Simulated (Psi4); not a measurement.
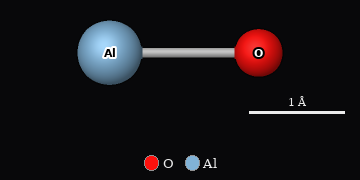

The structure (ball-and-stick view, seen on its broad side). Sticks mark near contacts. Bond lengths as drawn: Al–O 1.57 Å.

**Single-point calculation of AlO**

System: AlO (oxoaluminum), multiplicity 2, SMILES [O]=[Al].
Method: HF/CBS, UHF (Psi4 1.11).

The run did not end well. The geometry comes from this level: GFN2-xTB.

Input (job.py):
```python
import psi4

psi4.set_memory('1600 MB')
psi4.set_num_threads(1)
psi4.set_output_file('output.dat', False)

with open('alo.xyz') as f:
    atoms = ''.join(f.readlines()[2:])
m = psi4.geometry('0 2\n' + atoms + '')

psi4.set_options({
    'reference': 'uhf',
    'freeze_core': True,
    'maxiter': 200,
    'damping_percentage': 30,
    'guess': 'sap',
    'd_convergence': 1e-06,
})

e_tot, wfn = psi4.energy("scf/cc-pv[dt]z", molecule=m, return_wfn=True)
print('E =', round(e_tot, 9))
```

File alo.xyz:
```
2
AlO
O      0.000000     0.000000     0.000000
Al     0.000000     0.000000     1.570050
```

Machine: 1 thread of AMD EPYC (Zen 3), 24 GiB of memory available, shared host.

Run as:
```bash
python job.py
```

Output:
```
Psi4 1.11 release

  //>>>>>>>>>>>>>>>>>>>>>>>>>>>>>>>>>>>//
  //          CBS Computations         //
  //<<<<<<<<<<<<<<<<<<<<<<<<<<<<<<<<<<<//
```

Outcome:

```csv
quantity,value
outcome,not converged
wall time,6.9 s
peak memory,0.26 GiB
```

The run did not converge: “psi4.driver.p4util.exceptions.SCFConvergenceError: Could not converge SCF iterations in 200 iterations.” Its last values are not results.
